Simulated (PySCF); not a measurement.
**[Ti(CH3)Br3]: NMR shifts at several levels of theory**

Aim: compute the NMR shifts of [Ti(CH3)Br3] (`[CH3][Ti]([Br])([Br])[Br]`) at several levels, and see how far they spread and what each costs.

The runs use PySCF 2.14.0, with density-fitted response routines of our own; the level of theory stands in each step. All values are computed, except where a source is named. Atoms count from 0, in the outputs and in this text.

## Step 1: The starting structure

8 atoms, charge 0, multiplicity 1; geometry from: GFN2-xTB. The atoms were then displaced at random by about 0.03 Å, so the start is not that level's minimum.

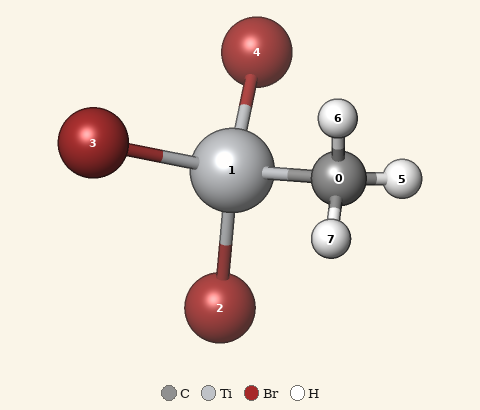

As it starts; carbon grey, titanium light grey, bromine red, hydrogen white, atoms numbered.

## Step 2: Optimising the geometry at PBE0-D3(BJ)/def2-SVP

What the job is given:

```
{"job": {"xc": "PBE0", "basis": "def2-SVP", "d3": "d3bj", "grid": 1, "shake": 0.03, "kind": "geom"}, "charge": 0, "multiplicity": 1}
C     -1.083310    -0.266860     0.048440
Ti     0.855080     0.130750    -0.052920
Br     1.784400    -1.260130    -1.709010
Br     1.359390     2.417450    -0.599440
Br     1.793660    -0.358000     2.039150
H     -1.389070    -1.173370     0.438120
H     -1.606160     0.552150     0.683150
H     -1.557650    -0.108830    -0.980330
```

Command:

```
$ OMP_NUM_THREADS=1 python probes_run.py task.json out
```

The driver reads the jobs from task.json and runs them one after another.

Output:

```text
step   0  E = -8609.82105055  max force = 0.076466
step   1  E = -8609.83120725  max force = 0.013339
step   2  E = -8609.83256724  max force = 0.003752
step   3  E = -8609.83311865  max force = 0.005085
step   4  E = -8609.83330423  max force = 0.002590
step   5  E = -8609.83334421  max force = 0.001356
step   6  E = -8609.83335232  max force = 0.001353
step   7  E = -8609.83335764  max force = 0.000590
step   8  E = -8609.83336184  max force = 0.000343
optimisation converged
```

Wall time 2.8 min (1 thread of Intel Xeon Platinum 8488C, shared host); peak memory 0.84 GiB.

Along the way:

```csv
step,energy from step 0 (eV),largest force component (eV/Å)
0,0.0000,3.9320
1,-0.2764,0.6859
2,-0.3134,0.1929
3,-0.3284,0.2615
4,-0.3334,0.1332
5,-0.3345,0.0697
6,-0.3347,0.0696
7,-0.3349,0.0303
8,-0.3350,0.0176
```

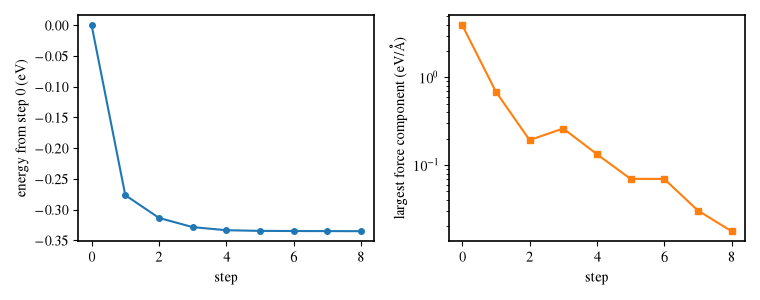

Energy and force, step by step.

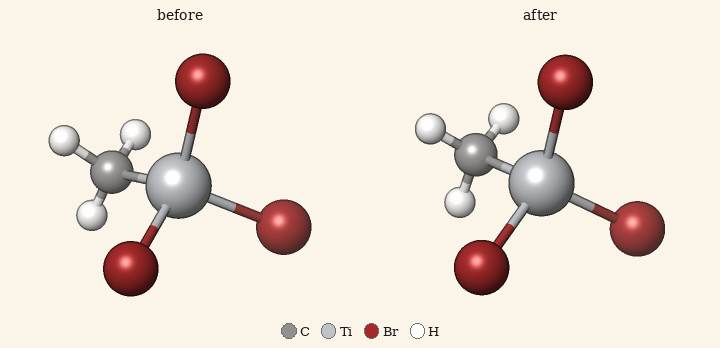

Before and after, at one scale.

Distances of close pairs at the start and the end, largest changes first:

```csv
bond,before (Å),after (Å),change (Å)
Ti1–Br3,2.405,2.322,-0.082
C0–H5,1.033,1.103,+0.070
C0–H6,1.161,1.102,-0.058
C0–H7,1.144,1.102,-0.042
Ti1–Br2,2.354,2.315,-0.038
C0–Ti1,1.981,2.009,+0.028
Ti1–Br4,2.344,2.318,-0.027
```

The final coordinates are the input of the step that follows.

```csv
at the end point,value
point group (found at 0.08 Å tolerance),C3
"rotational constants (GHz, main isotopes)","0.727, 0.708, 0.425"
dipole moment (D),1.55
```

## Step 3: NMR shieldings: HF/pcSseg-1

What the job is given:

```
{"job": {"kind": "nmr", "xc": "HF", "basis": "pcSseg-1", "pop": false}, "charge": 0, "multiplicity": 1}
C     -1.082660    -0.079415    -0.031069
Ti     0.921321     0.067041    -0.007142
Br     1.636009    -1.464433    -1.589873
Br     1.410846     2.272816    -0.543492
Br     1.542889    -0.544978     2.140420
H     -1.350056    -1.093908     0.307990
H     -1.491629     0.682265     0.652968
H     -1.430380     0.093772    -1.062642
```

Level: GIAO HF/pcSseg-1 NMR shielding, non-relativistic, gas phase.

Output:

```text
final grid: 79800 points
cycle   1  E = -8604.1408953965  dE = -3.294e+00  |g| = 1.135e+00  |ddm| = 3.116e+00
cycle   2  E = -8603.0978406745  dE =  1.043e+00  |g| = 2.811e+00  |ddm| = 2.487e+00
cycle   3  E = -8604.4190702374  dE = -1.321e+00  |g| = 1.648e-01  |ddm| = 1.628e+00
cycle   4  E = -8604.4246208351  dE = -5.551e-03  |g| = 6.627e-02  |ddm| = 1.624e-01
cycle   5  E = -8604.4264942991  dE = -1.873e-03  |g| = 2.760e-02  |ddm| = 8.617e-02
cycle   6  E = -8604.4272905426  dE = -7.962e-04  |g| = 1.293e-02  |ddm| = 6.812e-02
cycle   7  E = -8604.4274709586  dE = -1.804e-04  |g| = 4.181e-03  |ddm| = 3.488e-02
cycle   8  E = -8604.4274911983  dE = -2.024e-05  |g| = 1.489e-03  |ddm| = 1.276e-02
cycle   9  E = -8604.4274939637  dE = -2.765e-06  |g| = 5.533e-04  |ddm| = 4.478e-03
cycle  10  E = -8604.4274943757  dE = -4.120e-07  |g| = 1.929e-04  |ddm| = 1.757e-03
cycle  11  E = -8604.4274944190  dE = -4.330e-08  |g| = 1.081e-04  |ddm| = 5.795e-04
cycle  12  E = -8604.4274944240  dE = -5.022e-09  |g| = 3.220e-05  |ddm| = 2.498e-04
cycle  13  E = -8604.4274944248  dE = -8.313e-10  |g| = 6.042e-06  |ddm| = 8.638e-05
converged SCF energy = -8604.4274944248

GIAO shielding tensors (ppm)
atom      isotropic    diamagn.    paramagn.     s11        s22        s33       span
  0 C       65.798     249.279    -183.480      7.724      8.311    181.360    173.637
  1 Ti   -1404.556    1598.969   -3003.525  -1856.782  -1830.062   -526.825   1329.956
  2 Br    1372.158    3125.897   -1753.740    382.550    560.570   3173.352   2790.801
  3 Br    1406.050    3125.862   -1719.811    435.518    598.748   3183.885   2748.367
  4 Br    1382.032    3125.889   -1743.857    399.532    571.814   3174.751   2775.219
  5 H       28.492      27.509       0.983     21.902     29.899     33.674     11.771
  6 H       28.626      27.535       1.091     22.243     29.843     33.792     11.549
  7 H       28.572      27.497       1.074     22.193     29.812     33.709     11.516
```

Wall time 24 s (1 thread of Intel Xeon Platinum 8488C, shared host); peak memory 0.9 GiB.

Shifts follow as δ = σ(reference) − σ, with reference shieldings (ppm) from runs at the same level and on the same kind of geometry: 1H TMS 31.69, 13C TMS 190.8, 79Br HBr 2633. The references are single molecules in the gas phase. Atoms listed in one row are averaged.

```csv
atoms,environment,σ (ppm),δ (ppm)
C0,methyl carbon bonded to Ti,65.8,125.0
"H5, H6, H7",hydrogen on a methyl carbon bonded to Ti,28.56,3.12
Ti1,"Ti bonded to C, 3 Br",-1405,–
"Br2, Br3, Br4",bromine bonded to Ti,1387,1246
```

## Step 4: Shielding tensors: LDA/pcSseg-1

Settings changed since step 3:

```diff
@@ -1,2 +1,2 @@
-{"job": {"kind": "nmr", "xc": "HF", "basis": "pcSseg-1", "pop": false}, "charge": 0, "multiplicity": 1}
+{"job": {"kind": "nmr", "xc": "LDA", "basis": "pcSseg-1", "pop": false}, "charge": 0, "multiplicity": 1}
 C     -1.082660    -0.079415    -0.031069
```

Level: GIAO LDA/pcSseg-1 NMR shielding, non-relativistic, gas phase.

Output:

```text
coarse grid: 42048 points
cycle   1  E = -8598.0356765345  dE = -3.288e+00  |g| = 1.682e+00  |ddm| = 3.519e+00
cycle   2  E = -8597.5569177018  dE =  4.788e-01  |g| = 1.698e+00  |ddm| = 1.641e+00
cycle   3  E = -8597.8982688320  dE = -3.414e-01  |g| = 1.033e+00  |ddm| = 1.979e+00
cycle   4  E = -8597.9959771709  dE = -9.771e-02  |g| = 9.476e-01  |ddm| = 1.080e+00
cycle   5  E = -8598.1562118166  dE = -1.602e-01  |g| = 2.980e-01  |ddm| = 7.526e-01
cycle   6  E = -8598.1733322493  dE = -1.712e-02  |g| = 1.274e-01  |ddm| = 2.898e-01
cycle   7  E = -8598.1763246127  dE = -2.992e-03  |g| = 4.062e-02  |ddm| = 7.626e-02
cycle   8  E = -8598.1766968284  dE = -3.722e-04  |g| = 3.421e-03  |ddm| = 2.672e-02
cycle   9  E = -8598.1766986101  dE = -1.782e-06  |g| = 1.746e-03  |ddm| = 4.553e-03
final grid: 79800 points
cycle  10  E = -8598.1765617428  dE =  5.815e-06  |g| = 4.902e-03  |ddm| = 7.422e-03
cycle  11  E = -8598.1764591954  dE =  1.025e-04  |g| = 2.115e-02  |ddm| = 2.189e-02
cycle  12  E = -8598.1765546335  dE = -9.544e-05  |g| = 7.738e-03  |ddm| = 1.781e-02
cycle  13  E = -8598.1765686587  dE = -1.403e-05  |g| = 2.050e-04  |ddm| = 6.178e-03
cycle  14  E = -8598.1765686684  dE = -9.713e-09  |g| = 5.818e-05  |ddm| = 2.290e-04
cycle  15  E = -8598.1765686692  dE = -7.440e-10  |g| = 2.710e-05  |ddm| = 6.271e-05
converged SCF energy = -8598.1765686692

GIAO shielding tensors (ppm)
atom      isotropic    diamagn.    paramagn.     s11        s22        s33       span
  0 C       73.081     252.792    -179.711     25.064     25.599    168.580    143.516
  1 Ti   -1813.444    1608.020   -3421.464  -2017.757  -1993.246  -1429.330    588.427
  2 Br     696.627    3123.639   -2427.012   -284.022   -132.982   2506.885   2790.907
  3 Br     707.945    3123.624   -2415.679   -254.906   -127.560   2506.302   2761.209
  4 Br     699.969    3123.640   -2423.672   -277.656   -127.796   2505.359   2783.015
  5 H       27.061      28.093      -1.033     20.573     28.945     31.663     11.090
  6 H       27.200      28.106      -0.906     20.903     28.898     31.800     10.897
  7 H       27.155      28.064      -0.910     20.870     28.858     31.736     10.866
```

It took 35 s on 1 thread of Intel Xeon Platinum 8488C, shared host; peak memory 0.81 GiB.

This run: σ C0 73.1, Ti1 -1813, Br2 702, H5 27.14 ppm (means over like atoms).

## Step 5: Nuclear shieldings: PBE/pcSseg-1

Settings changed since step 4:

```diff
@@ -1,2 +1,2 @@
-{"job": {"kind": "nmr", "xc": "LDA", "basis": "pcSseg-1", "pop": false}, "charge": 0, "multiplicity": 1}
+{"job": {"kind": "nmr", "xc": "PBE", "basis": "pcSseg-1", "pop": false}, "charge": 0, "multiplicity": 1}
 C     -1.082660    -0.079415    -0.031069
```

Level: GIAO PBE/pcSseg-1 NMR shielding, non-relativistic, gas phase.

Output:

```text
coarse grid: 42048 points
cycle   1  E = -8609.6025146180  dE = -3.276e+00  |g| = 1.544e+00  |ddm| = 3.491e+00
cycle   2  E = -8609.0065876178  dE =  5.959e-01  |g| = 1.820e+00  |ddm| = 1.599e+00
cycle   3  E = -8609.2441678556  dE = -2.376e-01  |g| = 1.333e+00  |ddm| = 2.036e+00
cycle   4  E = -8609.0747064930  dE =  1.695e-01  |g| = 1.880e+00  |ddm| = 1.846e+00
cycle   5  E = -8609.6871133259  dE = -6.124e-01  |g| = 4.425e-01  |ddm| = 8.200e-01
cycle   6  E = -8609.7272305820  dE = -4.012e-02  |g| = 9.339e-02  |ddm| = 2.793e-01
cycle   7  E = -8609.7285865564  dE = -1.356e-03  |g| = 3.570e-02  |ddm| = 8.031e-02
cycle   8  E = -8609.7288704477  dE = -2.839e-04  |g| = 1.056e-02  |ddm| = 2.317e-02
cycle   9  E = -8609.7288902827  dE = -1.983e-05  |g| = 4.712e-03  |ddm| = 1.030e-02
cycle  10  E = -8609.7288959871  dE = -5.704e-06  |g| = 7.813e-04  |ddm| = 5.458e-03
final grid: 79800 points
cycle  11  E = -8609.7287782453  dE =  1.876e-07  |g| = 1.314e-03  |ddm| = 2.805e-03
cycle  12  E = -8609.7287764850  dE =  1.760e-06  |g| = 2.735e-03  |ddm| = 4.930e-03
cycle  13  E = -8609.7287787331  dE = -2.248e-06  |g| = 2.913e-04  |ddm| = 3.522e-03
cycle  14  E = -8609.7287787389  dE = -5.759e-09  |g| = 2.581e-04  |ddm| = 3.701e-04
cycle  15  E = -8609.7287787535  dE = -1.459e-08  |g| = 1.945e-05  |ddm| = 1.714e-04
cycle  16  E = -8609.7287787536  dE = -1.073e-10  |g| = 6.127e-06  |ddm| = 2.434e-05
converged SCF energy = -8609.7287787536

GIAO shielding tensors (ppm)
atom      isotropic    diamagn.    paramagn.     s11        s22        s33       span
  0 C       82.606     252.022    -169.416     40.084     40.554    167.179    127.095
  1 Ti   -1735.883    1606.531   -3342.414  -1922.989  -1899.765  -1384.894    538.094
  2 Br     827.647    3124.572   -2296.925    -97.140     16.730   2563.351   2660.491
  3 Br     839.920    3124.549   -2284.629    -67.142     24.555   2562.346   2629.488
  4 Br     831.131    3124.570   -2293.439    -91.049     22.591   2561.852   2652.901
  5 H       27.667      28.383      -0.716     21.464     29.525     32.012     10.548
  6 H       27.802      28.405      -0.603     21.770     29.487     32.148     10.377
  7 H       27.757      28.360      -0.603     21.742     29.441     32.088     10.345
```

Run time: 43 s. Hardware: 1 thread of Intel Xeon Platinum 8488C, shared host; peak memory 0.9 GiB.

In short: σ C0 82.6, Ti1 -1736, Br2 833, H5 27.74 ppm (means over like atoms).

## Step 6: Shielding tensors: BLYP/pcSseg-1

Settings changed since step 5:

```diff
@@ -1,2 +1,2 @@
-{"job": {"kind": "nmr", "xc": "PBE", "basis": "pcSseg-1", "pop": false}, "charge": 0, "multiplicity": 1}
+{"job": {"kind": "nmr", "xc": "BLYP", "basis": "pcSseg-1", "pop": false}, "charge": 0, "multiplicity": 1}
 C     -1.082660    -0.079415    -0.031069
```

Method: GIAO BLYP/pcSseg-1 NMR shielding, non-relativistic, gas phase.

Output:

```text
coarse grid: 42048 points
cycle   1  E = -8611.1252585579  dE = -3.255e+00  |g| = 1.562e+00  |ddm| = 3.450e+00
cycle   2  E = -8610.4198645044  dE =  7.054e-01  |g| = 1.968e+00  |ddm| = 1.654e+00
cycle   3  E = -8610.6939225136  dE = -2.741e-01  |g| = 1.429e+00  |ddm| = 2.165e+00
cycle   4  E = -8610.4805413474  dE =  2.134e-01  |g| = 2.075e+00  |ddm| = 2.050e+00
cycle   5  E = -8611.1714241431  dE = -6.909e-01  |g| = 6.529e-01  |ddm| = 7.972e-01
cycle   6  E = -8611.2548956860  dE = -8.347e-02  |g| = 1.520e-01  |ddm| = 3.620e-01
cycle   7  E = -8611.2581847048  dE = -3.289e-03  |g| = 6.857e-02  |ddm| = 9.964e-02
cycle   8  E = -8611.2592138145  dE = -1.029e-03  |g| = 1.873e-02  |ddm| = 4.103e-02
cycle   9  E = -8611.2592805104  dE = -6.670e-05  |g| = 7.249e-03  |ddm| = 1.874e-02
cycle  10  E = -8611.2592946485  dE = -1.414e-05  |g| = 1.528e-03  |ddm| = 9.126e-03
cycle  11  E = -8611.2592952328  dE = -5.843e-07  |g| = 1.595e-04  |ddm| = 1.426e-03
final grid: 79800 points
cycle  12  E = -8611.2591862059  dE = -2.699e-08  |g| = 8.530e-04  |ddm| = 2.177e-03
cycle  13  E = -8611.2591793464  dE =  6.859e-06  |g| = 5.645e-03  |ddm| = 4.091e-03
cycle  14  E = -8611.2591863629  dE = -7.017e-06  |g| = 1.974e-04  |ddm| = 3.522e-03
cycle  15  E = -8611.2591863707  dE = -7.736e-09  |g| = 8.673e-05  |ddm| = 2.191e-04
cycle  16  E = -8611.2591863728  dE = -2.190e-09  |g| = 1.440e-05  |ddm| = 9.444e-05
cycle  17  E = -8611.2591863729  dE = -6.912e-11  |g| = 3.989e-06  |ddm| = 1.756e-05
converged SCF energy = -8611.2591863729

GIAO shielding tensors (ppm)
atom      isotropic    diamagn.    paramagn.     s11        s22        s33       span
  0 C       79.939     251.085    -171.146     38.696     39.189    161.931    123.235
  1 Ti   -1772.652    1606.566   -3379.218  -1947.395  -1923.725  -1446.836    500.559
  2 Br     765.062    3125.090   -2360.028   -186.483    -71.705   2553.374   2739.857
  3 Br     776.255    3125.048   -2348.792   -157.336    -65.406   2551.508   2708.844
  4 Br     768.071    3125.086   -2357.015   -181.164    -66.284   2551.660   2732.824
  5 H       27.952      28.644      -0.691     21.511     29.965     32.381     10.871
  6 H       28.087      28.662      -0.574     21.810     29.932     32.521     10.712
  7 H       28.043      28.615      -0.572     21.784     29.882     32.462     10.678
```

Wall time 43 s (1 thread of Intel Xeon Platinum 8488C, shared host); peak memory 0.91 GiB.

Key values: σ C0 79.9, Ti1 -1773, Br2 770, H5 28.03 ppm (means over like atoms).

## Step 7: Shielding tensors: BP86/pcSseg-1

Settings changed since step 6:

```diff
@@ -1,2 +1,2 @@
-{"job": {"kind": "nmr", "xc": "BLYP", "basis": "pcSseg-1", "pop": false}, "charge": 0, "multiplicity": 1}
+{"job": {"kind": "nmr", "xc": "BP86", "basis": "pcSseg-1", "pop": false}, "charge": 0, "multiplicity": 1}
 C     -1.082660    -0.079415    -0.031069
```

Level: GIAO BP86/pcSseg-1 NMR shielding, non-relativistic, gas phase.

Output:

```text
coarse grid: 42048 points
cycle   1  E = -8611.9858440480  dE = -3.271e+00  |g| = 1.532e+00  |ddm| = 3.466e+00
cycle   2  E = -8611.4114753427  dE =  5.744e-01  |g| = 1.793e+00  |ddm| = 1.565e+00
cycle   3  E = -8611.6293392794  dE = -2.179e-01  |g| = 1.328e+00  |ddm| = 2.008e+00
cycle   4  E = -8611.4669250375  dE =  1.624e-01  |g| = 1.863e+00  |ddm| = 1.833e+00
cycle   5  E = -8612.0680858015  dE = -6.012e-01  |g| = 4.426e-01  |ddm| = 8.112e-01
cycle   6  E = -8612.1081642169  dE = -4.008e-02  |g| = 9.320e-02  |ddm| = 2.777e-01
cycle   7  E = -8612.1094963508  dE = -1.332e-03  |g| = 3.624e-02  |ddm| = 7.918e-02
cycle   8  E = -8612.1097904970  dE = -2.941e-04  |g| = 1.025e-02  |ddm| = 2.374e-02
cycle   9  E = -8612.1098090698  dE = -1.857e-05  |g| = 4.644e-03  |ddm| = 1.023e-02
cycle  10  E = -8612.1098145470  dE = -5.477e-06  |g| = 7.969e-04  |ddm| = 5.390e-03
final grid: 79800 points
cycle  11  E = -8612.1097272115  dE =  1.815e-07  |g| = 1.360e-03  |ddm| = 2.940e-03
cycle  12  E = -8612.1097247220  dE =  2.490e-06  |g| = 3.281e-03  |ddm| = 5.146e-03
cycle  13  E = -8612.1097268034  dE = -2.081e-06  |g| = 2.023e-03  |ddm| = 3.953e-03
cycle  14  E = -8612.1097277041  dE = -9.007e-07  |g| = 2.650e-04  |ddm| = 1.428e-03
cycle  15  E = -8612.1097277207  dE = -1.661e-08  |g| = 1.536e-05  |ddm| = 2.516e-04
cycle  16  E = -8612.1097277207  dE = -5.093e-11  |g| = 3.942e-06  |ddm| = 1.895e-05
converged SCF energy = -8612.1097277207

GIAO shielding tensors (ppm)
atom      isotropic    diamagn.    paramagn.     s11        s22        s33       span
  0 C       80.725     252.606    -171.881     37.675     38.127    166.374    128.699
  1 Ti   -1752.630    1606.959   -3359.589  -1940.630  -1917.115  -1400.145    540.485
  2 Br     805.792    3124.762   -2318.970   -127.764    -13.265   2558.404   2686.168
  3 Br     817.666    3124.739   -2307.073    -98.283     -5.904   2557.187   2655.470
  4 Br     809.072    3124.762   -2315.689   -121.910     -7.670   2556.797   2678.707
  5 H       27.705      28.503      -0.798     21.406     29.581     32.129     10.723
  6 H       27.839      28.523      -0.684     21.714     29.542     32.261     10.548
  7 H       27.794      28.475      -0.681     21.685     29.497     32.201     10.516
```

It took 42 s on 1 thread of Intel Xeon Platinum 8488C, shared host; peak memory 0.91 GiB.

This run: σ C0 80.7, Ti1 -1753, Br2 811, H5 27.78 ppm (means over like atoms).

## Step 8: Shielding tensors: OPBE/pcSseg-1

Settings changed since step 7:

```diff
@@ -1,2 +1,2 @@
-{"job": {"kind": "nmr", "xc": "BP86", "basis": "pcSseg-1", "pop": false}, "charge": 0, "multiplicity": 1}
+{"job": {"kind": "nmr", "xc": "OPBE", "basis": "pcSseg-1", "pop": false}, "charge": 0, "multiplicity": 1}
 C     -1.082660    -0.079415    -0.031069
```

Method: GIAO OPBE/pcSseg-1 NMR shielding, non-relativistic, gas phase.

Output:

```text
coarse grid: 42048 points
cycle   1  E = -8613.3392028604  dE = -3.313e+00  |g| = 1.248e+00  |ddm| = 3.477e+00
cycle   2  E = -8613.0268856122  dE =  3.123e-01  |g| = 1.265e+00  |ddm| = 1.316e+00
cycle   3  E = -8613.1729247940  dE = -1.460e-01  |g| = 9.860e-01  |ddm| = 1.593e+00
cycle   4  E = -8612.9773374013  dE =  1.956e-01  |g| = 1.546e+00  |ddm| = 1.324e+00
cycle   5  E = -8613.4173265103  dE = -4.400e-01  |g| = 1.964e-01  |ddm| = 7.497e-01
cycle   6  E = -8613.4254241556  dE = -8.098e-03  |g| = 4.327e-02  |ddm| = 1.569e-01
cycle   7  E = -8613.4258628559  dE = -4.387e-04  |g| = 8.150e-03  |ddm| = 4.584e-02
cycle   8  E = -8613.4258786328  dE = -1.578e-05  |g| = 2.622e-03  |ddm| = 8.351e-03
cycle   9  E = -8613.4258800522  dE = -1.419e-06  |g| = 1.128e-03  |ddm| = 2.849e-03
final grid: 79800 points
cycle  10  E = -8613.4257839464  dE =  6.299e-06  |g| = 5.509e-03  |ddm| = 5.390e-03
cycle  11  E = -8613.4255291492  dE =  2.548e-04  |g| = 3.446e-02  |ddm| = 2.512e-02
cycle  12  E = -8613.4257895891  dE = -2.604e-04  |g| = 2.051e-03  |ddm| = 2.168e-02
cycle  13  E = -8613.4257908170  dE = -1.228e-06  |g| = 8.492e-05  |ddm| = 2.460e-03
cycle  14  E = -8613.4257908185  dE = -1.559e-09  |g| = 3.524e-05  |ddm| = 8.833e-05
cycle  15  E = -8613.4257908188  dE = -3.001e-10  |g| = 8.346e-06  |ddm| = 3.591e-05
converged SCF energy = -8613.4257908188

GIAO shielding tensors (ppm)
atom      isotropic    diamagn.    paramagn.     s11        s22        s33       span
  0 C       89.494     252.737    -163.243     48.070     48.536    171.875    123.805
  1 Ti   -1731.641    1605.809   -3337.449  -1928.127  -1907.070  -1359.726    568.401
  2 Br     896.014    3126.226   -2230.212      9.614    100.678   2577.750   2568.136
  3 Br     910.258    3126.233   -2215.975     43.589    112.991   2574.195   2530.606
  4 Br     899.980    3126.228   -2226.247     16.442    107.796   2575.703   2559.261
  5 H       27.628      28.240      -0.613     21.538     29.401     31.944     10.406
  6 H       27.759      28.287      -0.528     21.836     29.370     32.073     10.236
  7 H       27.716      28.239      -0.523     21.810     29.325     32.012     10.202
```

It took 41 s on 1 thread of Intel Xeon Platinum 8488C, shared host; peak memory 0.91 GiB.

This run: σ C0 89.5, Ti1 -1732, Br2 902, H5 27.70 ppm (means over like atoms).

## Step 9: NMR shieldings: KT2/pcSseg-1

Settings changed since step 8:

```diff
@@ -1,2 +1,2 @@
-{"job": {"kind": "nmr", "xc": "OPBE", "basis": "pcSseg-1", "pop": false}, "charge": 0, "multiplicity": 1}
+{"job": {"kind": "nmr", "xc": "KT2", "basis": "pcSseg-1", "pop": false}, "charge": 0, "multiplicity": 1}
 C     -1.082660    -0.079415    -0.031069
```

Method: GIAO KT2/pcSseg-1 NMR shielding, non-relativistic, gas phase.

Output:

```text
coarse grid: 42048 points
cycle   1  E = -8645.8747331312  dE = -3.209e+00  |g| = 9.617e-01  |ddm| = 3.293e+00
cycle   2  E = -8645.5710757249  dE =  3.037e-01  |g| = 1.112e+00  |ddm| = 1.455e+00
cycle   3  E = -8645.1559478322  dE =  4.151e-01  |g| = 2.076e+00  |ddm| = 2.098e+00
cycle   4  E = -8645.8948278088  dE = -7.389e-01  |g| = 4.771e-01  |ddm| = 1.057e+00
cycle   5  E = -8645.9271750794  dE = -3.235e-02  |g| = 3.822e-01  |ddm| = 5.526e-01
cycle   6  E = -8645.9582598519  dE = -3.108e-02  |g| = 3.043e-02  |ddm| = 2.572e-01
cycle   7  E = -8645.9585135463  dE = -2.537e-04  |g| = 8.256e-03  |ddm| = 4.268e-02
cycle   8  E = -8645.9585282224  dE = -1.468e-05  |g| = 2.072e-03  |ddm| = 8.616e-03
cycle   9  E = -8645.9585294671  dE = -1.245e-06  |g| = 1.021e-03  |ddm| = 3.448e-03
final grid: 79800 points
cycle  10  E = -8645.9584288103  dE =  1.217e-06  |g| = 2.362e-03  |ddm| = 4.451e-03
cycle  11  E = -8645.9584205062  dE =  8.304e-06  |g| = 5.796e-03  |ddm| = 9.732e-03
cycle  12  E = -8645.9584293014  dE = -8.795e-06  |g| = 2.363e-03  |ddm| = 6.868e-03
cycle  13  E = -8645.9584305786  dE = -1.277e-06  |g| = 7.838e-05  |ddm| = 1.566e-03
cycle  14  E = -8645.9584305796  dE = -9.768e-10  |g| = 2.359e-05  |ddm| = 9.411e-05
converged SCF energy = -8645.9584305796

GIAO shielding tensors (ppm)
atom      isotropic    diamagn.    paramagn.     s11        s22        s33       span
  0 C       89.420     252.605    -163.186     48.898     49.281    170.080    121.182
  1 Ti   -1704.135    1609.752   -3313.886  -1884.372  -1861.008  -1367.023    517.350
  2 Br     907.267    3128.580   -2221.314     23.232    103.484   2595.083   2571.851
  3 Br     918.328    3128.560   -2210.232     49.246    110.222   2595.515   2546.269
  4 Br     910.372    3128.582   -2218.209     27.563    109.658   2593.897   2566.334
  5 H       27.675      28.416      -0.741     21.735     29.465     31.825     10.090
  6 H       27.808      28.434      -0.626     22.030     29.431     31.963      9.933
  7 H       27.763      28.385      -0.622     22.005     29.381     31.903      9.898
```

Run time: 39 s. Hardware: 1 thread of Intel Xeon Platinum 8488C, shared host; peak memory 0.91 GiB.

Key values: σ C0 89.4, Ti1 -1704, Br2 912, H5 27.75 ppm (means over like atoms).

(Continued in part 2 of 2.)
